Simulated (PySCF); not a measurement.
# B(SbMe3)F3: geometry, NMR shifts and electronic excitations, part 2 of 2

PySCF 2.14.0. Atoms count from 0. The steps go on from the part before.

## 4. Excited states and response: CAM-B3LYP/def2-SVPD

Job settings and geometry (Å):

```
{"job": {"kind": "uv", "xc": "CAM-B3LYP", "basis": "def2-SVPD", "ip": false, "nstates": 10}, "charge": 0, "multiplicity": 1}
B      0.265290    -0.048452    -3.152781
Sb    -0.004867     0.014417    -0.143584
C      0.999180     1.523083     1.031364
C     -1.925105     0.202555     0.826787
C      0.677655    -1.678619     1.010279
H      0.822381     1.348623     2.102422
H      0.620175     2.517265     0.755368
H      2.079107     1.490091     0.828691
H     -2.404837     1.141130     0.514832
H     -2.570501    -0.636851     0.531360
H     -1.800525     0.201131     1.919215
H      0.110358    -2.573712     0.718349
H      1.743026    -1.856808     0.807967
H      0.535341    -1.489485     2.083946
F      1.586111    -0.072615    -3.123753
F     -0.360810     1.096892    -3.350292
F     -0.400519    -1.179245    -3.299911
```

Level: TDDFT CAM-B3LYP/def2-SVPD, vertical, gas phase, core orbitals frozen in the response.

Log:

```text
coarse grid: 66896 points
cycle   1  E = -682.2180534266  dE = -2.391e+01  |g| = 2.834e+00  |ddm| = 1.431e+01
cycle   2  E = -681.4512136238  dE =  7.668e-01  |g| = 2.969e+00  |ddm| = 6.948e+01
cycle   3  E = -683.9908754239  dE = -2.540e+00  |g| = 4.166e-01  |ddm| = 6.851e+01
cycle   4  E = -684.0499064661  dE = -5.903e-02  |g| = 1.844e-01  |ddm| = 1.179e+00
cycle   5  E = -684.0582120937  dE = -8.306e-03  |g| = 5.632e-02  |ddm| = 3.888e-01
cycle   6  E = -684.0589025314  dE = -6.904e-04  |g| = 1.276e-02  |ddm| = 9.511e-02
cycle   7  E = -684.0589488987  dE = -4.637e-05  |g| = 3.412e-03  |ddm| = 3.739e-02
cycle   8  E = -684.0589521998  dE = -3.301e-06  |g| = 1.678e-03  |ddm| = 9.329e-03
final grid: 142040 points
cycle   9  E = -684.0588927192  dE = -7.789e-08  |g| = 1.860e-03  |ddm| = 4.948e-03
cycle  10  E = -684.0588925819  dE =  1.373e-07  |g| = 2.101e-03  |ddm| = 3.373e-03
cycle  11  E = -684.0588933388  dE = -7.569e-07  |g| = 6.577e-05  |ddm| = 1.715e-03
cycle  12  E = -684.0588933400  dE = -1.220e-09  |g| = 2.663e-05  |ddm| = 1.439e-04
cycle  13  E = -684.0588933403  dE = -2.792e-10  |g| = 8.743e-06  |ddm| = 8.250e-05
converged SCF energy = -684.0588933403

Static polarisability (au): isotropic 99.760, principal 97.410 97.470 104.400

Singlet excitations
state   eV       nm        f      main configurations
  1   6.0687    204.3   0.11786   H->L 0.92
  2   6.0731    204.2   0.11762   H->L+1 0.92
  3   6.5983    187.9   0.00015   H->L+2 0.94
  4   7.0292    176.4   0.51646   H->L+3 0.80, H->L+4 0.16
  5   7.5002    165.3   0.00004   H-1->L 0.30, H-2->L+1 0.27, H-2->L 0.18
  6   7.6465    162.1   0.02535   H->L+4 0.68, H->L+3 0.13
  7   7.7064    160.9   0.14594   H-2->L 0.20, H-1->L+1 0.19, H-1->L 0.17
  8   7.7135    160.7   0.14653   H-2->L+1 0.20, H-1->L 0.18, H-1->L+1 0.17
  9   7.9969    155.0   0.23815   H-2->L 0.27, H-1->L+1 0.27, H-2->L+1 0.17
 10   8.1673    151.8   0.07758   H->L+8 0.82

Triplet excitations (Tamm-Dancoff, eV): 5.0720 5.0785 6.1424 6.4585
```

Run time: 1.9 min. Hardware: 1 thread of Arm Neoverse V2, shared host; peak memory 1.4 GiB.

Frontier orbitals and where they lie:

| orbital | eV | atoms |
| --- | --- | --- |
| HOMO−3 | -12.66 | C4 18 %, C3 18 %, C2 18 % |
| HOMO−2 | -9.93 | C4 34 %, Sb1 24 %, C3 11 % |
| HOMO−1 | -9.93 | C2 26 %, C3 26 %, Sb1 24 % |
| HOMO | -8.15 | Sb1 47 %, C4 9 %, C3 9 % |
| LUMO | 0.89 | Sb1 31 %, C2 15 %, C4 11 % |
| LUMO+1 | 0.89 | Sb1 31 %, C3 16 %, C4 8 % |
| LUMO+2 | 1.04 | B0 19 %, Sb1 12 %, C4 10 % |

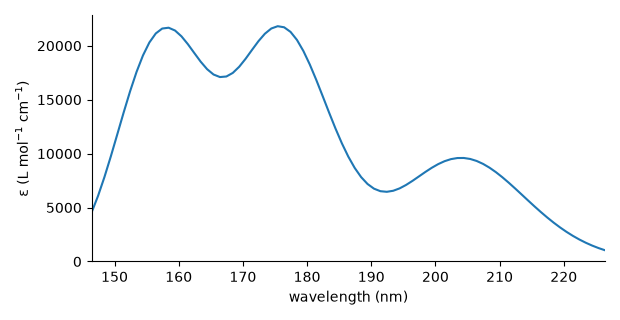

Absorption spectrum: each of the 10 states is a Gaussian band of 0.4 eV half-width at 1/e. Beyond the last state computed it falls off for lack of states.

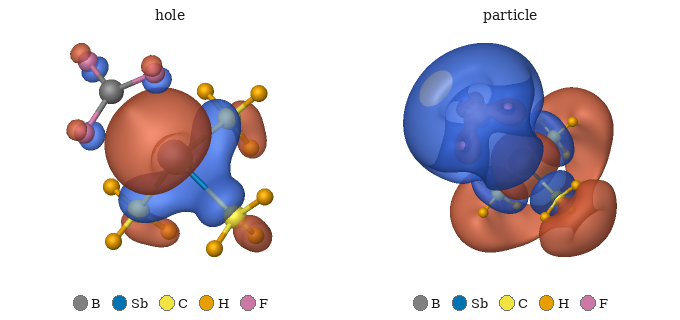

Leading natural transition orbitals of singlet state 4: the electron leaves the hole (left) for the particle orbital (right).

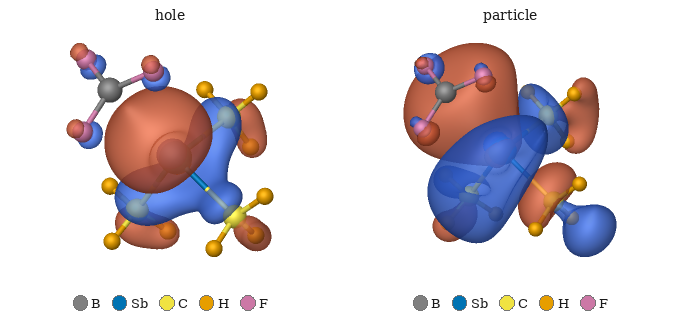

Leading natural transition orbitals of singlet state 1: the electron leaves the hole (left) for the particle orbital (right).

Further results of this job:

| property | computed |
| --- | --- |
| dipole moment (D) | 2.53 |
| polarisability (Å³) | 14.78 |
| HOMO–LUMO gap (eV) | 9.04 |
| −ε(HOMO) (eV) | 8.15 |

## 5. Shielding tensors: B3LYP/def2-TZVP+pcSseg-1

The job, as its differences from that of step 4:

```diff
@@ -1,2 +1,2 @@
-{"job": {"kind": "uv", "xc": "CAM-B3LYP", "basis": "def2-SVPD", "ip": false, "nstates": 10}, "charge": 0, "multiplicity": 1}
+{"job": {"kind": "nmr", "xc": "B3LYP", "basis": {"default": "pcSseg-1", "Sb": "def2-TZVP"}, "pop": false}, "charge": 0, "multiplicity": 1}
 B      0.265290    -0.048452    -3.152781
```

Level: GIAO B3LYP/pcSseg-1 Sb:def2-TZVP NMR shielding, scalar relativity only through core potentials, gas phase.

Log:

```text
coarse grid: 66896 points
cycle   1  E = -682.6287946775  dE = -3.614e+01  |g| = 3.154e+00  |ddm| = 1.577e+01
cycle   2  E = -680.4995372055  dE =  2.129e+00  |g| = 4.467e+00  |ddm| = 1.410e+01
cycle   3  E = -684.5674428842  dE = -4.068e+00  |g| = 4.342e-01  |ddm| = 1.246e+01
cycle   4  E = -684.5749749685  dE = -7.532e-03  |g| = 4.161e-01  |ddm| = 9.308e-01
cycle   5  E = -684.6130337674  dE = -3.806e-02  |g| = 7.325e-02  |ddm| = 4.341e-01
cycle   6  E = -684.6142631709  dE = -1.229e-03  |g| = 1.392e-02  |ddm| = 7.338e-02
cycle   7  E = -684.6143163565  dE = -5.319e-05  |g| = 2.880e-03  |ddm| = 2.335e-02
cycle   8  E = -684.6143187063  dE = -2.350e-06  |g| = 6.361e-04  |ddm| = 4.373e-03
final grid: 142040 points
cycle   9  E = -684.6142118962  dE = -3.109e-08  |g| = 7.238e-04  |ddm| = 1.936e-03
cycle  10  E = -684.6142117888  dE =  1.075e-07  |g| = 1.002e-03  |ddm| = 1.599e-03
cycle  11  E = -684.6142120071  dE = -2.183e-07  |g| = 1.242e-04  |ddm| = 8.915e-04
cycle  12  E = -684.6142120103  dE = -3.210e-09  |g| = 1.364e-05  |ddm| = 1.186e-04
cycle  13  E = -684.6142120103  dE = -2.524e-11  |g| = 4.415e-06  |ddm| = 1.448e-05
converged SCF energy = -684.6142120103

GIAO shielding tensors (ppm)
atom      isotropic    diamagn.    paramagn.     s11        s22        s33       span
  0 B       88.144     190.831    -102.687     81.779     91.225     91.429      9.651
  1 Sb         nan         nan         nan        nan        nan        nan        nan
  2 C      172.839     251.652     -78.814    165.203    167.381    185.931     20.728
  3 C      173.019     251.639     -78.619    166.047    167.086    185.925     19.878
  4 C      172.993     251.641     -78.648    165.599    167.416    185.965     20.366
  5 H       30.924      31.766      -0.842     25.752     28.546     38.473     12.720
  6 H       30.718      31.223      -0.505     25.549     27.620     38.987     13.438
  7 H       30.692      31.262      -0.570     25.459     27.667     38.950     13.492
  8 H       30.717      31.205      -0.488     25.504     27.641     39.005     13.501
  9 H       30.727      31.248      -0.521     25.522     27.662     38.997     13.475
 10 H       30.909      31.743      -0.834     25.728     28.539     38.460     12.733
 11 H       30.725      31.283      -0.558     25.547     27.647     38.981     13.434
 12 H       30.707      31.294      -0.587     25.505     27.662     38.953     13.449
 13 H       30.924      31.762      -0.839     25.746     28.539     38.487     12.742
 14 F      283.373     468.006    -184.633    156.086    325.590    368.442    212.356
 15 F      283.319     467.714    -184.395    155.583    326.442    367.932    212.349
 16 F      283.318     467.829    -184.511    155.736    326.336    367.881    212.145
```

Run time: 38 s. Hardware: 1 thread of Arm Neoverse V2, shared host; peak memory 1.2 GiB.

Key values: δ C2 6.4, C4 6.2, C3 6.2, B0 9.7, H7 0.69, H12 0.68 ppm.

## 6. Run by run: NMR shifts

Shifts (ppm) of some atoms, chosen among heavy atoms and hydrogens apart, with basis size and wall time:

| run | C2 | C4 | H5 | H13 | F16 | F15 | F14 | functions | time |
| --- | --- | --- | --- | --- | --- | --- | --- | --- | --- |
| PBE0/def2-TZVP+pcSseg-1 | 5.5 | 5.3 | 0.47 | 0.47 | -108.7 | -108.7 | -108.7 | 214 | 48 s |
| B3LYP/def2-TZVP+pcSseg-1 | 6.4 | 6.2 | 0.46 | 0.46 | -111.4 | -111.4 | -111.4 | 214 | 38 s |

## 7. What came out

What follows sums up all 2 parts.

| quantity | value |
| --- | --- |
| rotational constants (main isotopes) | 1.86, 0.68, 0.68 GHz |
| ¹³C shifts against TMS (PBE0/def2-TZVP+pcSseg-1) | 5.5, 5.3, 5.3 ppm |
| ¹H shifts against TMS (PBE0/def2-TZVP+pcSseg-1) | 0.69, 0.68, 0.67, 0.67, 0.66, 0.66, 0.48, 0.47, 0.47 ppm |
| ¹¹B shifts against BF3·OEt2 (PBE0/def2-TZVP+pcSseg-1) | 9.8 ppm |
| ¹⁹F shifts against CFCl3 (PBE0/def2-TZVP+pcSseg-1) | -108.7, -108.7, -108.7 ppm |
| surface potential, least and greatest | -0.75 V and 1.06 V |
| lowest singlet (CAM-B3LYP/def2-SVPD) | 6.07 eV (204 nm), f = 0.118 |
| brightest single state of those computed | state 4, 7.03 eV, f = 0.516 |
| lowest triplet | 5.07 eV |
| range of the shift of F14 | -111.4 to -108.7 ppm |

**Reading.** The start was shaken at random, so part of the energy gained undoes that. The optimisation took 13 steps and gained 1.146 eV; among the close pairs (by a distance rule), B0–Sb1 changed most, from 2.556 to 3.022 Å. The structure rearranged or came apart on optimisation; the results belong to the end geometry, not to the formula as drawn. Shifts at one fixed geometry are not the observed spectrum, which averages over the motion. The lowest singlet, at 6.07 eV, is HOMO→LUMO 0.92 and is bright; of the 10 states computed, the strongest absorption comes from state 4 at 7.03 eV. The lowest triplet lies 1.00 eV below the lowest singlet (triplets in Tamm-Dancoff, singlets in full TDDFT). Spin-orbit coupling, left out, mixes singlets and triplets in elements this heavy. Across the 2 runs the shift of F14 moves most, between -111.4 (B3LYP/def2-TZVP+pcSseg-1) and -108.7 ppm (PBE0/def2-TZVP+pcSseg-1). Spin-orbit coupling is left out, which matters for shieldings and couplings at and beside the heavy atoms.
